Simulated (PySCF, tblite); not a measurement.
# C₃H₁₀BrFSi₂: geometry, infrared bands and NMR shifts

Aim: predict the infrared bands and NMR shifts of C₃H₁₀BrFSi₂ (`FC[Si@@H](C[SiH3])CBr`).

Computed with tblite 0.8.0 and PySCF 2.14.0, with density-fitted response routines of our own, on a single molecule in the gas phase. Atoms count from 0, in the outputs and in this text.

### Step 1. Starting geometry

17 atoms, charge 0, multiplicity 1; geometry from: force field or distance geometry start.

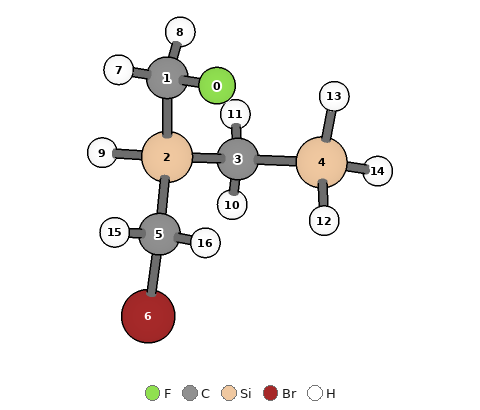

The starting geometry (fluorine green, carbon grey, silicon light orange, bromine red, hydrogen white), atoms numbered.

### Step 2. Relaxing the molecule with GFN2-xTB

The job: settings as JSON, then the geometry in Å.

```
{"job": {"kind": "relax", "xc": "GFN2-xTB", "basis": "xTB"}, "charge": 0, "multiplicity": 1}
F     -0.163100     2.065800     1.103200
C     -0.544500     1.957200    -0.211100
Si    -0.679200     0.146400    -0.616000
C      0.957300    -0.661100    -0.920600
Si     1.956800    -0.622800     0.643600
C     -1.766900    -0.698200     0.618800
Br    -2.086200    -2.540800     0.084100
H     -1.487600     2.477600    -0.316900
H      0.217200     2.456300    -0.811100
H     -1.392800     0.094400    -1.928200
H      0.806800    -1.704500    -1.240500
H      1.483900    -0.158500    -1.719800
H      1.212300    -1.219800     1.784300
H      2.345000     0.772300     0.963300
H      3.206400    -1.384400     0.442200
H     -2.751400    -0.231400     0.709100
H     -1.321200    -0.736500     1.624200
```

Run with:

```console
OMP_NUM_THREADS=1 python probes_run.py task.json out
```

One launch serves the whole session: the jobs run in the order shown.

The log of the run:

```text
step      E/eV     max force
  0    -646.65718    2.185
  1    -646.77627    1.063
  2    -646.81899    0.736
  3    -646.83971    0.687
  4    -646.86210    0.360
  5    -646.87326    0.250
  6    -646.88089    0.178
  7    -646.88509    0.183
  8    -646.88880    0.139
  9    -646.89220    0.117
 10    -646.89507    0.135
 11    -646.89761    0.134
 12    -646.89972    0.113
 13    -646.90117    0.115
 14    -646.90229    0.084
 15    -646.90329    0.099
 16    -646.90417    0.091
 17    -646.90481    0.048
 18    -646.90523    0.057
 19    -646.90563    0.070
 20    -646.90605    0.062
 21    -646.90640    0.053
 22    -646.90664    0.030
 23    -646.90682    0.037
 24    -646.90699    0.038
 25    -646.90716    0.034
 26    -646.90732    0.033
 27    -646.90746    0.031
 28    -646.90760    0.040
 29    -646.90776    0.045
 30    -646.90791    0.040
 31    -646.90803    0.031
 32    -646.90810    0.016
 33    -646.90815    0.013
 34    -646.90818    0.015
 35    -646.90823    0.021
 36    -646.90831    0.030
 37    -646.90843    0.032
 38    -646.90856    0.027
 39    -646.90866    0.023
 40    -646.90875    0.023
 41    -646.90884    0.025
 42    -646.90893    0.026
 43    -646.90899    0.017
 44    -646.90903    0.013
 45    -646.90906    0.014
 46    -646.90909    0.015
 47    -646.90912    0.014
 48    -646.90915    0.011
 49    -646.90916    0.010
```

Relaxation path: (not every step is listed)

```
step  energy from step 0 (eV)  largest force (eV/Å)
   0                   0.0000                2.1853
   1                  -0.1191                1.0627
   2                  -0.1618                0.7365
   3                  -0.1825                0.6874
   4                  -0.2049                0.3597
   5                  -0.2161                0.2498
   6                  -0.2237                0.1783
   7                  -0.2279                0.1834
   8                  -0.2316                0.1386
  11                  -0.2404                0.1336
  14                  -0.2451                0.0842
  17                  -0.2476                0.0485
  20                  -0.2489                0.0619
  23                  -0.2496                0.0372
  26                  -0.2501                0.0329
  29                  -0.2506                0.0450
  32                  -0.2509                0.0163
  35                  -0.2510                0.0213
  38                  -0.2514                0.0266
  41                  -0.2517                0.0245
  44                  -0.2518                0.0126
  45                  -0.2519                0.0144
  46                  -0.2519                0.0146
  47                  -0.2519                0.0142
  48                  -0.2520                0.0110
  49                  -0.2520                0.0104
```

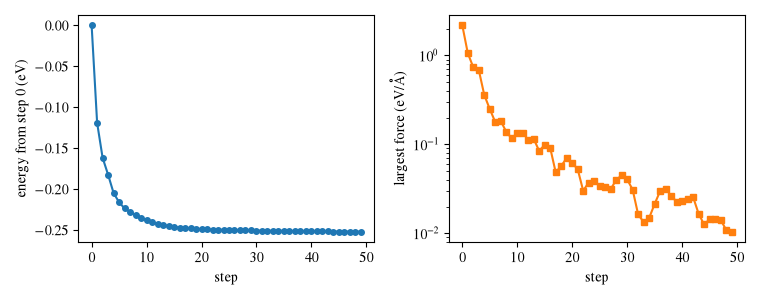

Energy and force, step by step.

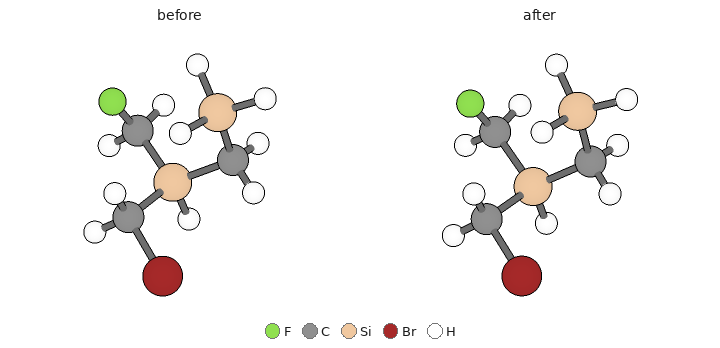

The geometry before (left) and after (right).

Distances of close pairs at the start and the end, largest changes first:

```
   bond  before (Å)  after (Å)  change (Å)
 Si2–C5       1.850      1.910      +0.061
 C3–Si4       1.857      1.917      +0.060
 C1–Si2       1.860      1.920      +0.059
 Si2–C3       1.850      1.893      +0.043
Si4–H12       1.487      1.464      -0.023
 Si2–H9       1.495      1.473      -0.022
Si4–H13       1.483      1.461      -0.022
 C5–H16       1.100      1.087      -0.014
```

The end geometry stands in the next job.

### Step 3. Vibrational analysis with GFN2-xTB

The job: settings as JSON, then the geometry in Å.

```
{"job": {"kind": "ir", "xc": "GFN2-xTB", "basis": "xTB"}, "charge": 0, "multiplicity": 1}
F     -0.193056     2.064338     1.108071
C     -0.576484     1.996109    -0.218153
Si    -0.742803     0.160670    -0.755105
C      0.946933    -0.683348    -0.875377
Si     2.046055    -0.646234     0.694839
C     -1.796175    -0.685270     0.595412
Br    -2.037440    -2.563212     0.125233
H     -1.511170     2.555556    -0.295452
H      0.188470     2.523842    -0.789400
H     -1.502414     0.139174    -2.016586
H      0.791768    -1.724974    -1.158452
H      1.507537    -0.231211    -1.693833
H      1.334448    -1.275372     1.809056
H      2.390289     0.737288     1.015307
H      3.261072    -1.411178     0.400942
H     -2.795417    -0.267505     0.690377
H     -1.318611    -0.676643     1.571744
```

The log of the run:

```text
mode    cm-1     km/mol
  1      15.2      0.50
  2      47.9      6.43
  3      52.2      3.97
  4      92.6      1.73
  5     120.3      0.65
  6     127.5      1.54
  7     144.0      1.42
  8     184.0      0.93
  9     223.0      3.73
 10     342.4     25.37
 11     495.1     22.83
 12     515.9     34.71
 13     563.6     18.90
 14     584.5     53.76
 15     624.5     46.55
 16     651.7     31.34
 17     688.7     62.67
 18     708.5     15.12
 19     723.3     39.59
 20     746.4    101.30
 21     770.3    101.06
 22     776.7    190.22
 23     790.9    478.08
 24     795.9    350.06
 25     840.8     99.67
 26    1015.2      4.38
 27    1028.3     43.54
 28    1076.0     10.15
 29    1131.3     95.38
 30    1173.6      3.28
 31    1203.6     19.17
 32    1278.4      2.73
 33    1420.0     19.03
 34    1445.0      5.33
 35    1451.8      2.63
 36    2202.5    277.36
 37    2251.1    377.22
 38    2260.1    221.27
 39    2288.4    256.78
 40    2961.6     32.29
 41    2973.8     12.09
 42    2978.2     57.31
 43    2983.2      9.13
 44    3006.8      7.75
 45    3012.6      6.68
```

The strongest bands and the atoms that carry them (share of the mass-weighted mode):

```
cm⁻¹  km/mol                       atoms
 746   101.3  Si2 15 %, H9 14 %, C1 12 %
 777   190.2          H12 38 %, H13 26 %
 791   478.1          H14 39 %, H13 38 %
 796   350.1          H14 37 %, H12 32 %
2202   277.4                     H9 97 %
2251   377.2                    H14 88 %
2260   221.3                    H12 89 %
2288   256.8                    H13 97 %
```

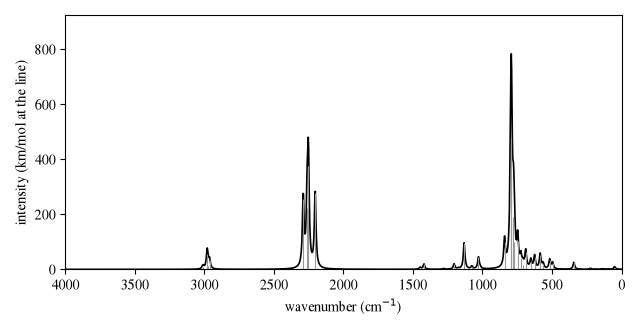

The infrared spectrum from these modes, unscaled. Lines are broadened to a width of 14 cm⁻¹ (Lorentzian).

### Step 4. Shielding tensors: PBE0/pcSseg-1

The job, as its differences from that of step 3:

```diff
@@ -1,2 +1,2 @@
-{"job": {"kind": "ir", "xc": "GFN2-xTB", "basis": "xTB"}, "charge": 0, "multiplicity": 1}
+{"job": {"kind": "nmr", "xc": "PBE0", "basis": "pcSseg-1"}, "charge": 0, "multiplicity": 1}
 F     -0.193056     2.064338     1.108071
```

With the program's defaults for keys left out, this is: GIAO PBE0/pcSseg-1 NMR shielding, non-relativistic, gas phase.

The log of the run:

```text
coarse grid: 65720 points
cycle   1  E = -3372.1577766420  dE = -9.193e-01  |g| = 8.496e-01  |ddm| = 3.681e+00
cycle   2  E = -3372.1302163205  dE =  2.756e-02  |g| = 7.598e-01  |ddm| = 8.901e-01
cycle   3  E = -3372.2110913905  dE = -8.088e-02  |g| = 2.167e-01  |ddm| = 6.406e-01
cycle   4  E = -3372.2186727262  dE = -7.581e-03  |g| = 3.646e-02  |ddm| = 1.428e-01
cycle   5  E = -3372.2188234703  dE = -1.507e-04  |g| = 9.418e-03  |ddm| = 2.699e-02
cycle   6  E = -3372.2188437338  dE = -2.026e-05  |g| = 2.178e-03  |ddm| = 1.006e-02
cycle   7  E = -3372.2188447777  dE = -1.044e-06  |g| = 6.144e-04  |ddm| = 2.451e-03
final grid: 135880 points
cycle   8  E = -3372.2188782219  dE = -3.197e-08  |g| = 7.512e-04  |ddm| = 2.596e-03
cycle   9  E = -3372.2188781405  dE =  8.144e-08  |g| = 9.596e-04  |ddm| = 1.664e-03
cycle  10  E = -3372.2188783473  dE = -2.069e-07  |g| = 7.032e-05  |ddm| = 9.162e-04
cycle  11  E = -3372.2188783486  dE = -1.238e-09  |g| = 1.068e-05  |ddm| = 7.412e-05
cycle  12  E = -3372.2188783486  dE = -2.547e-11  |g| = 5.106e-06  |ddm| = 1.671e-05
converged SCF energy = -3372.2188783486

GIAO shielding tensors (ppm)
atom      isotropic    diamagn.    paramagn.     s11        s22        s33       span
  0 F      473.583     475.696      -2.114    407.178    490.756    522.814    115.636
  1 C      107.789     248.645    -140.856     60.664     86.818    175.886    115.222
  2 Si     367.073     879.578    -512.505    333.292    366.407    401.519     68.228
  3 C      200.034     257.164     -57.130    191.864    198.259    209.978     18.114
  4 Si     425.194     879.598    -454.404    402.460    413.106    460.016     57.556
  5 C      165.191     252.202     -87.011    143.004    154.321    198.247     55.243
  6 Br    2495.115    3122.478    -627.363   2171.486   2266.736   3047.122    875.636
  7 H       26.852      28.950      -2.098     22.276     26.566     31.714      9.438
  8 H       26.900      30.003      -3.103     22.963     26.517     31.220      8.257
  9 H       27.282      28.920      -1.638     23.904     25.236     32.707      8.803
 10 H       31.116      30.953       0.163     25.113     30.038     38.196     13.083
 11 H       31.981      31.224       0.756     26.474     28.491     40.977     14.504
 12 H       27.694      29.567      -1.873     23.468     27.932     31.682      8.214
 13 H       27.723      29.530      -1.807     23.521     26.889     32.758      9.238
 14 H       27.631      28.416      -0.785     23.848     25.056     33.990     10.142
 15 H       28.897      29.538      -0.641     20.955     28.212     37.522     16.567
 16 H       28.636      31.402      -2.766     23.007     27.005     35.896     12.889
```

Run time: 50 s. Hardware: 1 thread of Arm Neoverse V1, shared host; peak memory 1 GiB.

The references, computed at this level on geometries of the same kind, shield at (ppm): ¹H TMS 31.72, ¹³C TMS 186.9, ²⁹Si TMS 349.2, ¹⁹F CFCl3 170.9, ⁷⁹Br HBr 2622. Their shielding less the atom's gives the shift. The references are single molecules in the gas phase, so shifts against H2O, NH3, PH3, H3PO4 or CFCl3 are not on the usual liquid scales and can be off by tens of ppm. Atoms listed in one row are averaged.

```
        atoms                                 environment  σ (ppm)  δ (ppm)  δ scaled to CDCl3
           C1                  sp3 CH2 bonded to F and Si    107.8     79.1               75.3
           C5                 sp3 CH2 bonded to Br and Si    165.2     21.7                4.4
           C3                      sp3 CH2 bonded to 2 Si    200.0    -13.1              -14.7
           H7   hydrogen on an sp3 CH2 bonded to F and Si    26.85     4.87               4.69
           H8   hydrogen on an sp3 CH2 bonded to F and Si    26.90     4.82               4.65
           H9         hydrogen on a silicon bonded to 3 C    27.28     4.44                  –
H12, H13, H14           hydrogen on a silicon bonded to C    27.68     4.03                  –
          H16  hydrogen on an sp3 CH2 bonded to Br and Si    28.64     3.08               3.01
          H15  hydrogen on an sp3 CH2 bonded to Br and Si    28.90     2.82               2.76
          H10       hydrogen on an sp3 CH2 bonded to 2 Si    31.12     0.60               0.67
          H11       hydrogen on an sp3 CH2 bonded to 2 Si    31.98    -0.26              -0.14
           F0                   fluorine on an sp3 carbon    473.6   -302.6                  –
          Si2                    silicon bonded to 3 C, H    367.1    -17.9                  –
          Si4                    silicon bonded to C, 3 H    425.2    -76.0                  –
          Br6                         bromine bonded to C     2495      127                  –
```

The scaled column applies a straight-line fit of computed shieldings to shifts measured in CDCl3, with any fitted terms for Cl, Br or S neighbours, and one for carbons that bear F (root-mean-square error 0.16 ppm for H, 1.9 ppm for C).

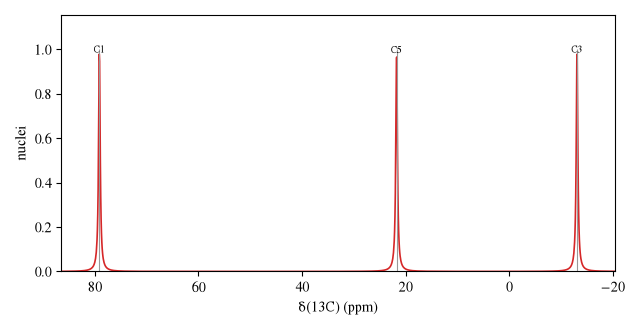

¹³C lines at the computed shifts, without couplings. Lines are broadened to a width of 0.37 ppm (Lorentzian).

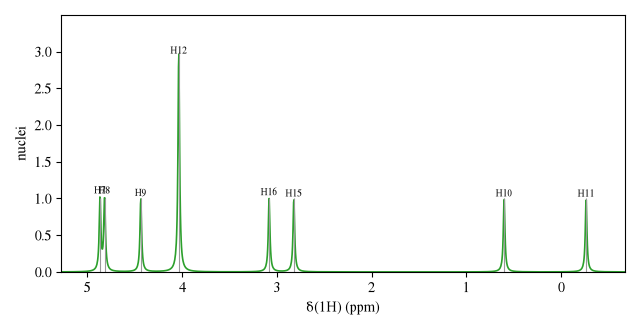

¹H lines at the computed shifts, without couplings. Lines are broadened to a width of 0.02 ppm (Lorentzian).

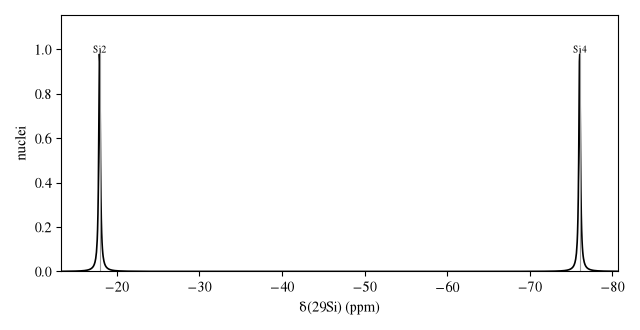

²⁹Si lines at the computed shifts, without couplings. Lines are broadened to a width of 0.23 ppm (Lorentzian).

The run also stored atomic charges by several schemes (e):

```
atoms  Mulliken    IAO  Hirshfeld  ESP fit
   F0     -0.34  -0.33      -0.12    -0.23
   C1     -0.15  -0.24      -0.07    -0.05
  Si2      0.84   0.91       0.35     0.56
   C3     -0.86  -0.82      -0.25    -0.48
  Si4      0.49   0.61       0.31     0.43
   C5     -0.49  -0.58      -0.14    -0.73
  Br6     -0.19  -0.06      -0.04    -0.06
```

ESP fit charges:

F0 -0.23; C1 -0.05; Si2 0.56; C3 -0.48; Si4 0.43; C5 -0.73; Br6 -0.06; H7 0.09; H8 0.08; H9 -0.13; H10 0.13; H11 0.13; H12 -0.10; H13 -0.10; H14 -0.11; H15 0.28; H16 0.28

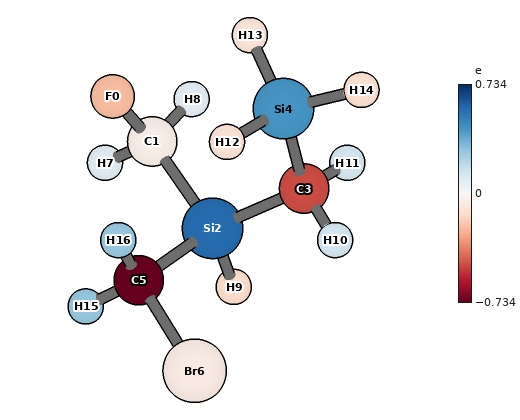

ESP fit charges, as colours on the atoms.

Mayer bond orders: F0–C1 0.83, C1–Si2 0.87, Si2–C3 0.96, C3–Si4 0.90, Si2–C5 0.84, C5–Br6 0.99.

### Step 5. Summary of results

| quantity | value |
| --- | --- |
| strongest single infrared mode (GFN2-xTB) | 791 cm⁻¹, 478 km/mol |
| zero-point energy (GFN2-xTB) | 72.6 kcal/mol |
| ¹³C shifts against TMS (PBE0/pcSseg-1) | 79.1, 21.7, -13.1 ppm |
| ¹H shifts against TMS (PBE0/pcSseg-1, means over atoms taken as alike) | 4.87, 4.82, 4.44, 4.03, 3.08, 2.82, 0.60, -0.26 ppm |
| ¹⁹F shifts against CFCl3 (PBE0/pcSseg-1) | -302.6 ppm |
| ²⁹Si shifts against TMS (PBE0/pcSseg-1) | -17.9, -76.0 ppm |
| ⁷⁹Br shifts against HBr (PBE0/pcSseg-1) | 127 ppm |

Relaxing lowered the energy by 0.252 eV in 49 steps; the close pair that moved most is Si2–C5, from 1.850 to 1.910 Å. All 45 modes are real, so the xTB geometry is a minimum. The strongest single mode, at 791 cm⁻¹, moves mainly H14 and H13. GFN2-xTB is a fitted tight-binding method: band positions and strengths are rough. Its intensities can rank the bands wrongly. C5 stands next to heavy halogen, whose spin-orbit shielding this run leaves out, so the computed shift lies too far downfield, most of all for carbon beside Br or I. The most deshielded carbon is C1 (sp3 CH2 bonded to F and Si), at 79.1 ppm: pulled downfield by the heteroatom. At PBE0/pcSseg-1: The largest span, 876 ppm, is at Br6, where the paramagnetic term is -627 ppm. Spin-orbit coupling is left out, which matters for shieldings and couplings at and beside the heavy atoms.
